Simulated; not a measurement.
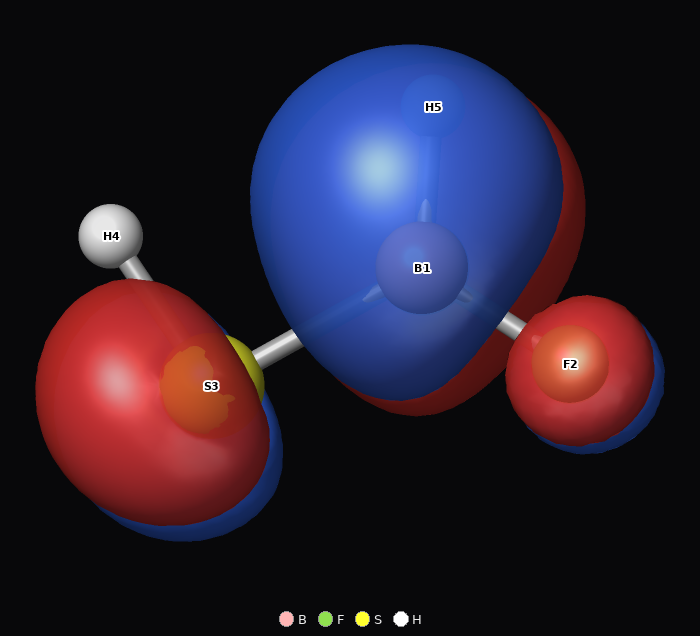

*BFH2S (SMILES FBS). The LUMO at ±0.1 Å⁻³ᐟ² (blue and red are the two phases), seen across its widest extent.*

Geometry: PBE0-D3(BJ)/def2-SVP.

All numbers below come from isolated molecule in a Gaussian basis; Kohn-Sham density functional theory, functional PBE0.

Input

```
crystal:
  periodic: [false, false, false]
  atoms:
    - {symbol: B, position_ang: [-0.474701, -0.899524, 0.053512]}
    - {symbol: F, position_ang: [-1.491619, -1.102706, -0.765987]}
    - {symbol: S, position_ang: [0.481971, 0.607356, -0.148925]}
    - {symbol: H, position_ang: [1.335448, 0.342045, 0.861557]}
    - {symbol: H, position_ang: [-0.223909, -1.721051, 0.900505]}
basis:
  gaussian:
    orbitals: def2-TZVPD
output:
  forces: true
  orbitals: {seedname: orbitals}
hamiltonian:
  xc: {name: PBE0}
```

Command:

```sh
dft run input.yaml --threads 1 --pin off --max-ram 2610MiB --events-out events.jsonl --progress --plain --runs-dir runs
```

> Where does this orbital lie, and at what energy?

It lies mainly on B1 (about 55 %), S3 (about 25 %), F2 (about 10 %) and H5 (about 10 %); it changes sign across the molecular plane (π type); π-antibonding (a node) across B1–S3. Its energy is −0.79 eV.

The run behind this (5 atoms in its input) needed 7.2 s of wall time on one thread of Intel Xeon at 2.5 GHz (Skylake/Cascade Lake). The host was shared with other jobs. The program was a development build.
